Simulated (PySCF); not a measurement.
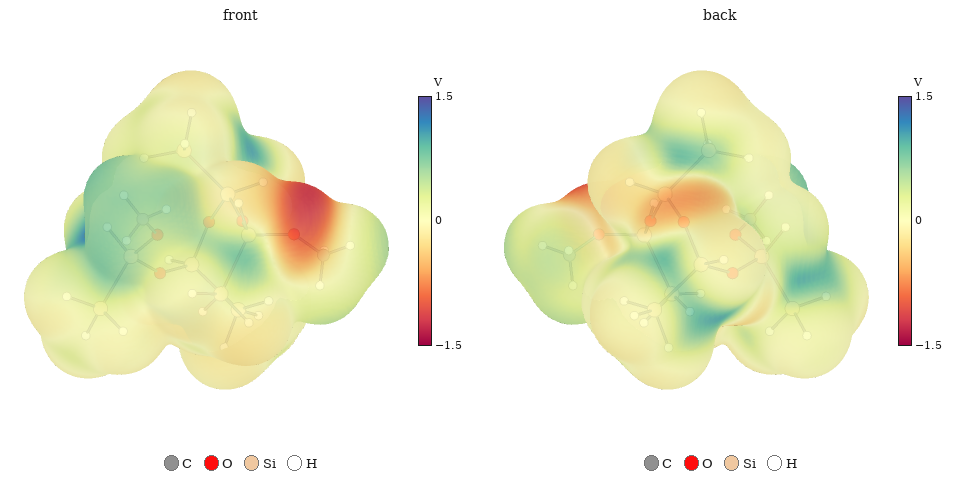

Figure. C2H22O5Si8. The molecular electrostatic potential painted on the density surface at 0.001 e/bohr³, seen from the front and from behind; the colour scale runs from red (negative) to blue (positive).

Geometry: GFN2-xTB.

The calculation used PySCF 2.14.0, wB97X-D/6-31G*, SCF density, gas phase, non-relativistic.

Input

```
{"job": {"xc": "wB97X-D", "basis": "6-31G*", "kind": "nmr", "pop": true}, "charge": 0, "multiplicity": 1}
C      4.287380     0.418569     1.050148
O      3.417987     1.351918     0.486842
Si     1.813355     1.235283     0.234607
Si     0.599611     0.880518     2.149157
O      1.538375     0.009772    -0.796847
Si     1.061589    -0.726205    -2.157605
Si    -0.180594     0.674237    -3.468034
O      0.185265    -2.027749    -1.723777
Si    -0.633641    -2.637733    -0.465378
Si     0.785665    -3.190597     1.241325
O     -1.667611    -1.525728     0.127873
Si    -2.505285    -0.169896    -0.117748
Si    -3.733689     0.155841     1.792579
O     -1.393870     1.013772    -0.329770
C     -1.731241     2.360916    -0.456510
H      5.300050     0.819593     0.986335
H      4.242124    -0.530726     0.509849
H      4.037262     0.239134     2.099723
H      1.696749     2.487696    -0.516021
H      1.468206     0.816323     3.345289
H     -0.207867    -0.343250     2.237659
H     -0.302125     2.012215     2.431972
H      2.287030    -1.349260    -2.671280
H     -1.637159     0.456200    -3.475321
H     -0.004157     2.102916    -3.155352
H      0.208194     0.555601    -4.884879
H     -1.493053    -3.611864    -1.141407
H      1.958475    -2.313204     1.409079
H      0.145376    -3.237100     2.565247
H      1.350092    -4.536520     1.036593
H     -3.241086    -0.308601    -1.387664
H     -4.779361     1.170854     1.567297
H     -4.454141    -1.033899     2.263327
H     -2.980718     0.655825     2.953795
H     -0.812573     2.945072    -0.477399
H     -2.288645     2.531652    -1.380432
H     -2.347882     2.684845     0.387147
```

Run with:

```sh
OMP_NUM_THREADS=1 python ens_run.py task.json out
```

> Where is the surface potential most negative and most positive?

The most negative region (about −1.2 V, or −28 kcal/mol for a unit charge) lies over O2, the most positive (about +1.0 V, or +23 kcal/mol for a unit charge) over the Si atoms. O2 is a likely acceptor of a hydrogen bond.

Cost: the wB97X-D/6-31G* NMR shielding run behind this (37 atoms in its input) took 3.5 min of wall time on one thread of Intel Xeon 6975P-C, with a peak memory of 2 GiB. The host was shared with other jobs.
